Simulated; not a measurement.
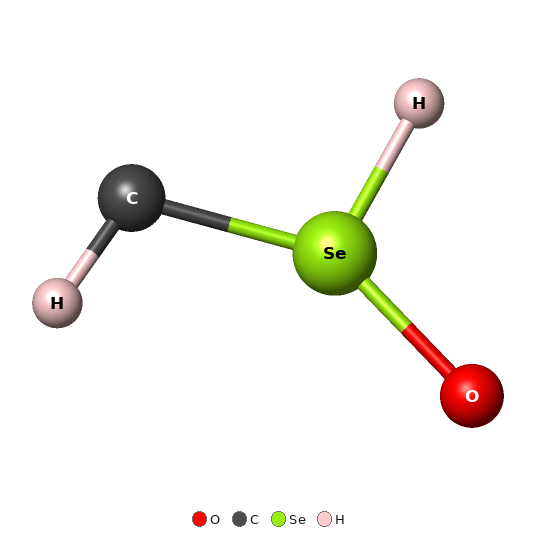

The geometry was computed by an optimisation with PBE-D4/def2-SVP. No frequency run is at hand to confirm it as a minimum. Method: RKS PBE-D4/def2-SVP.

Computed properties:

The species is CH₂OSe.
- dipole moment: 1.11 D

Time and hardware: the run behind this (5 atoms in its input) took 7 s on 2 threads of Arm Neoverse V2. The host was shared, so the time is rough. The program was a development build.
